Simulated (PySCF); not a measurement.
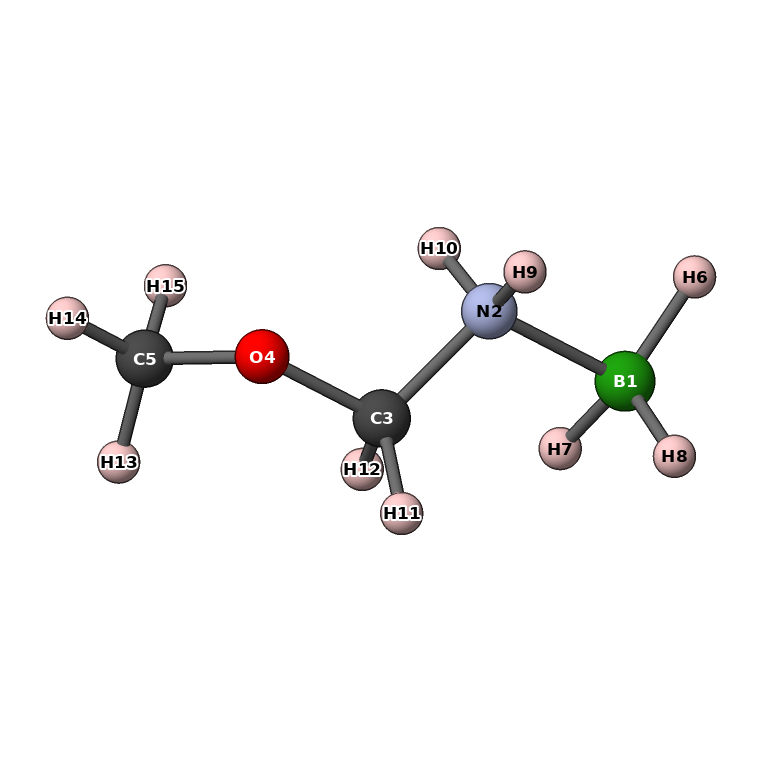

The questions are on isotropic NMR shieldings of the H atoms. Geometry: a frame of a GFN2-xTB molecular-dynamics simulation, not a minimum. Method: GIAO PBE0/pcSseg-1 NMR shielding, non-relativistic, gas phase (PySCF 2.14.0).

Give the isotropic NMR shieldings of the H atoms atom by atom.

```csv
atom,σ (ppm)
H6,28.65
H7,29.86
H8,30.15
H9,28.19
H10,27.50
H11,25.50
H12,27.81
H13,28.09
H14,28.51
H15,27.90
```

The PBE0/pcSseg-1 NMR shielding run behind this (15 atoms in its input) took 29 s on one thread (processor not recorded).
